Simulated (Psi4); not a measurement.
**CF3S (SMILES FC(F)(F)[S]): a chain of runs**

Aim: a geometry optimisation (UB97-3c/def2-mTZVP), then the harmonic vibrations of CF3S. 

The results are computed with Psi4 1.11.

## Step 1: Starting point

The species is CF3S (5 atoms), typed as a doublet with charge 0. As SMILES, `FC(F)(F)[S]`. The shape was changed from the relaxed one by the stated rule. The run starts from this shape.

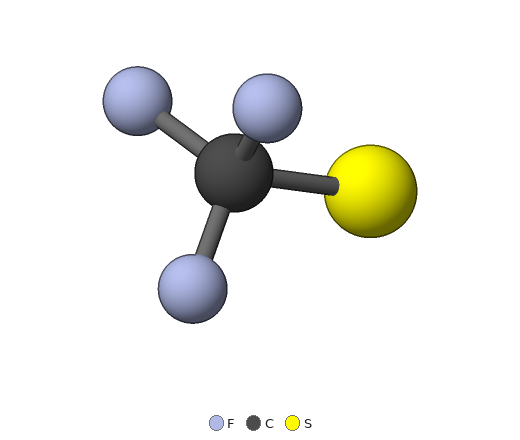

Viewed from a chosen angle; fluorine light blue, carbon dark grey, sulfur yellow.

## Step 2: A geometry optimisation at UB97-3c/def2-mTZVP (density fitting) (run 1)

File job.in:

```
memory 1600 mb

molecule mol {
  0 2
  F
  C 1 R2
  F 2 R3 1 A3
  F 2 R4 3 A4 1 D4
  S 2 R5 4 A5 1 D5

  R2 = 1.428861
  R3 = 1.322797
  A3 = 110.51554
  R4 = 1.303905
  A4 = 113.76555
  D4 = 120.31995
  R5 = 1.787294
  A5 = 108.14368
  D5 = 119.57096
  units angstrom
  symmetry c1
}

set {
  reference uks
  geom_maxiter 60
}

e_tot, wfn = optimize('b97-3c', return_wfn=True)
print_variables()
```

Run with:

```
$ psi4 -n 1 job.in job.out
```

job.out:

```text
Psi4 1.11 release

gradient() will perform analytic gradient computation.

   => Loading Basis Set <=

    Name: DEF2-MTZVP
    Role: ORBITAL
    Keyword: BASIS

   => B973C: Empirical Dispersion <=

        s6 =       1.000000
        s8 =       1.500000
        a1 =       0.370000
        a2 =       4.100000
        s9 =       1.000000

         ---------------------------------------------------------
                                   SCF
                              UKS Reference
                        1 Threads,   1525 MiB Core
         ---------------------------------------------------------

  ==> Geometry <==

    Molecular point group: c1
    Full point group: C1

    Geometry (in Angstrom), charge = 0, multiplicity = 2:

[... 140 lines left out ...]
   @DF-UKS iter   6:  -735.59924831192609   -2.98147e-04   5.20016e-05 DIIS
[... 106 lines left out ...]
 Dipole Z            :         -0.5262445            0.8280030            0.3017585
[... 303 lines left out ...]
   @S   Observed:                5.000000000E-01
[... 266 lines left out ...]
   @DF-UKS iter   9:  -735.60658475164473   -1.01990e-06   1.92752e-06 DIIS
[... 164 lines left out ...]
	  Convergence Criteria     1.00e-06 *    3.00e-04 *             o    1.20e-03 *             o
[... 151 lines left out ...]
    One-Electron Energy =               -1492.1430477204271483
[... 245 lines left out ...]
   @DF-UKS iter  13:  -735.60680684577392   -7.63976e-11   2.86391e-08 DIIS
[... 263 lines left out ...]
   @DF-UKS iter   2:  -735.60680996313636    3.24422e-06   3.97201e-05 DIIS
[... 69 lines left out ...]
 Dipole Z            :         -0.7481068            0.8640917            0.1159848
[... 242 lines left out ...]
    Final Occupation by Irrep:
[... 254 lines left out ...]
   @DF-UKS iter  10:  -735.60682814802499   -2.79329e-10   3.06968e-08 DIIS
[... 254 lines left out ...]
  "SCF TOTAL ENERGY"                   =>    -735.606828148050
[... 5 lines left out ...]
  Array Variable Map:
  ----------------------------------------------------------------------------
  "-D GRADIENT"                        =>      -0.000097285961 ... 0.001605791822 5 by 3
  "B973C DISPERSION CORRECTION GRADIENT" =>      -0.000104723617 ... 0.000253344442 5 by 3
  "CURRENT DIPOLE"                     =>       0.254053610076 ... 0.116528529664 1 by 3
  "CURRENT GRADIENT"                   =>      -0.000053000299 ... 0.000013470499 5 by 3
  "DFT TOTAL GRADIENT"                 =>      -0.000053000299 ... 0.000013470499 5 by 3
  "DISPERSION CORRECTION GRADIENT"     =>      -0.000104723617 ... 0.000253344442 5 by 3
  "SCF DIPOLE"                         =>       0.254053610076 ... 0.116528529664 1 by 3
  "SCF TOTAL ENERGIES"                 =>    -735.606931117876 ... -735.606828148050 1 by 13
  "SCF TOTAL GRADIENT"                 =>      -0.000053000299 ... 0.000013470499 5 by 3

    Psi4 run time: 0:00:52.27

[set-up sections that repeat, and orbital energies of the middle runs, are left out above]
```

The script printed:

```text
Optimizer: Optimization complete!
```

Run time: 53 s. Hardware: 1 thread of Intel Xeon 6975P-C (Granite Rapids), shared host; peak memory 0.57 GiB.

The path in brief:

```tsv
step	energy from the first frame kept (eV)	largest force (eV/Å)
0	0.0000	2.7649
1	-0.1728	1.5081
2	-0.1991	0.5292
3	-0.2044	0.1336
4	-0.2052	0.1123
5	-0.2054	0.0732
6	-0.2057	0.0223
7	-0.2058	0.0108
```

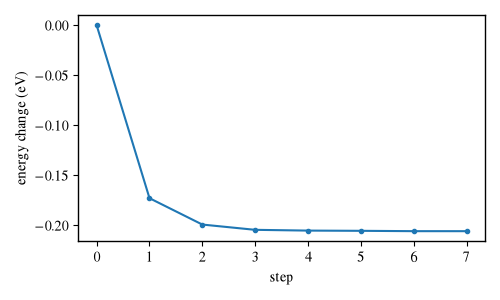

Energy along the run.

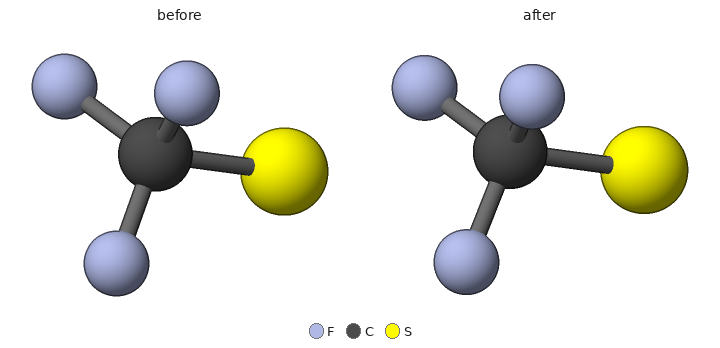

Before and after, at one scale.

After the run. Bond lengths: F1–C2 1.345 Å, C2–F3 1.350 Å, C2–F4 1.346 Å, C2–S5 1.816 Å. Angles: F1–C2–F3 108.3°, F1–C2–F4 107.1°, F1–C2–S5 112.7°, F3–C2–F4 108.4°, F3–C2–S5 107.5°, F4–C2–S5 112.7°.

## Step 3: Vibrational wavenumbers at UB97-3c/def2-mTZVP (density fitting) (run 2)

File cf3s.dat:

```
memory 1.6 GB

molecule mol {
  0 2
  F      0.304078     0.115679     1.336477
  C      0.012257    -0.103796     0.041634
  F     -1.263554    -0.538715    -0.038450
  F      0.824149    -1.088678    -0.384474
  S      0.141740     1.397491    -0.971273
}

set reference uks
set t 600.0
set rotational_symmetry_number 1

freq("b97-3c")
print_variables()
```

Run with:

```
$ psi4 cf3s.dat cf3s.out -n 1
```

cf3s.out:

```text
Psi4 1.11 release

         ----------------------------------------------------------
                                   FINDIF
         ----------------------------------------------------------

  Using finite-differences of gradients to determine vibrational frequencies and
  normal modes. Resulting frequencies are only valid at stationary points.
    Generating geometries for use with 3-point formula.
    Displacement size will be 5.00e-03.
    Number of atoms is 5.
    Number of irreps is 1.
    Number of SALCs is 12.
    Translations projected? 1. Rotations projected? 0.
    Index of SALCs per irrep:
      1 :  0  1  2  3  4  5  6  7  8  9  10  11
    Number of SALCs per irrep:
      Irrep 1: 12
    Number of geometries (including reference) is 25.
    Number of displacements per irrep:
      Irrep 1: 24
 25 displacements needed ...

  //>>>>>>>>>>>>>>>>>>>>>>>>>>>>>>>>>>>//
  //    FiniteDifference Computations  //
  //<<<<<<<<<<<<<<<<<<<<<<<<<<<<<<<<<<<//

    -----------------------------------------------------------------------
                               Psi4 1.11 release

    h
    h
    h

    -----------------------------------------------------------------------

    Memory:     1.5 GiB
    Threads:    1
                ecpint, einsums, f̶o̶r̶t̶e̶, gauxc, gcp, g̶d̶m̶a̶, geometric, g̶p̶u̶_̶d̶f̶c̶c̶,
                i̶n̶t̶e̶g̶r̶a̶t̶o̶r̶x̶x̶, i̶p̶i̶, libefp, m̶d̶i̶, m̶p̶2̶d̶, m̶r̶c̶c̶, ooo,
[... 251 lines left out ...]
    VV10 Nonlocal Energy =                  0.0000000000000000
[... 639 lines left out ...]
   @DF-UKS iter   1:  -735.51624483969931   -1.30905e-01   5.80079e-03 ADIIS/DIIS
[... 437 lines left out ...]
   @DF-UKS iter   5:  -735.60673895482853   -8.04279e-05   1.65270e-04 ADIIS/DIIS
[... 437 lines left out ...]
   @DF-UKS iter   7:  -735.60682630798010   -1.89736e-06   1.32309e-05 DIIS
[... 437 lines left out ...]
   @DF-UKS iter   9:  -735.60682778816397   -9.25221e-08   8.51799e-07 DIIS
[... 437 lines left out ...]
   @DF-UKS iter  11:  -735.60682764158037   -3.44608e-09   2.89644e-07 DIIS
[... 437 lines left out ...]
   @DF-UKS iter  13:  -735.60682782596223   -1.47793e-11   1.13719e-08 DIIS
[... 432 lines left out ...]
    Nuclear Repulsion Energy =            237.9586827593128930
[... 437 lines left out ...]
    VV10 Nonlocal Energy =                  0.0000000000000000
[... 460 lines left out ...]
 Dipole Z            :          1.0795848           -1.2539176           -0.1743328
[... 557 lines left out ...]
                           Total Energy        Delta E     RMS |[F,P]|
[... 546 lines left out ...]
  "SCF TOTAL ENERGY"                   =>    -735.606828148245
[... 6 lines left out ...]
  Array Variable Map:
  ----------------------------------------------------------------------------
  "-D GRADIENT"                        =>       0.001300549848 ... -0.002324807263 5 by 3
  "B97-3C DIPOLE GRADIENT"             =>      -0.298940336079 ... -0.044010605116 15 by 3
  "B97-3C TOTAL GRADIENT"              =>      -0.000022232385 ... 0.000002753816 5 by 3
  "B97-3C TOTAL HESSIAN"               =>       0.077551744821 ... 0.069880742009 15 by 15
  "B973C DISPERSION CORRECTION GRADIENT" =>       0.000044900119 ... -0.000363153290 5 by 3
  "CURRENT DIPOLE"                     =>       0.037249521655 ... -0.174398461387 1 by 3
  "CURRENT DIPOLE GRADIENT"            =>      -0.298940336079 ... -0.044010605116 15 by 3
  "CURRENT GRADIENT"                   =>      -0.000022232385 ... 0.000002753816 5 by 3
  "CURRENT HESSIAN"                    =>       0.077551744821 ... 0.069880742009 15 by 15
  "DFT TOTAL GRADIENT"                 =>      -0.000022232385 ... 0.000002753816 5 by 3
  "DISPERSION CORRECTION GRADIENT"     =>       0.000044900119 ... -0.000363153290 5 by 3
  "SCF DIPOLE"                         =>       0.037249521655 ... -0.174398461387 1 by 3
  "SCF TOTAL ENERGIES"                 =>    -735.385216183835 ... -735.606828148245 1 by 16
  "SCF TOTAL GRADIENT"                 =>      -0.000022232385 ... 0.000002753816 5 by 3

    Psi4 run time: 0:02:57.09

[set-up sections that repeat, and orbital energies of the middle runs, are left out above]
```

The script printed:

```text
Warning: used thermodynamics relations inappropriate for low-frequency modes: ['227.1394' '282.7948' '431.8344' '459.3341' '525.6072']
```

It took 3 min on 1 thread of Intel Xeon 6975P-C (Granite Rapids), shared host; peak memory 0.55 GiB.

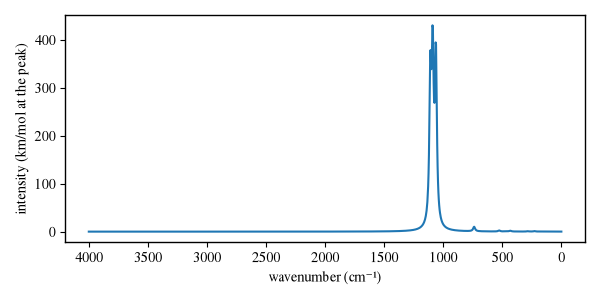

Harmonic infrared spectrum, unscaled, lines broadened by 10 cm⁻¹.

## Step 4: What came out

| quantity | value |
| --- | --- |
| run 1, UB97-3c/def2-mTZVP: total energy at the end | -735.60683 Eh |
| run 1, UB97-3c/def2-mTZVP: dipole moment | 0.81 D |
| run 1, UB97-3c/def2-mTZVP: HOMO energy (highest over α and β) | -6.69 eV |
| run 1, UB97-3c/def2-mTZVP: LUMO energy (lowest over α and β) | -6.39 eV |
| run 1, UB97-3c/def2-mTZVP: ⟨S²⟩ | 0.755 |
| run 2, UB97-3c/def2-mTZVP: lowest harmonic wavenumber | 227 cm⁻¹ |
| run 2, UB97-3c/def2-mTZVP: highest harmonic wavenumber | 1109 cm⁻¹ |
| run 2, UB97-3c/def2-mTZVP: zero-point energy | 35.4 kJ/mol |
| run 2, UB97-3c/def2-mTZVP: ideal-gas entropy at 600 K (symmetry number 1 as used) | 87.1 cal/(mol K) |

**Reading.** The optimisation (run 1, UB97-3c/def2-mTZVP) took 8 steps and changed the energy by -0.206 eV. All 9 modes are real, so the shape is a minimum at this level.
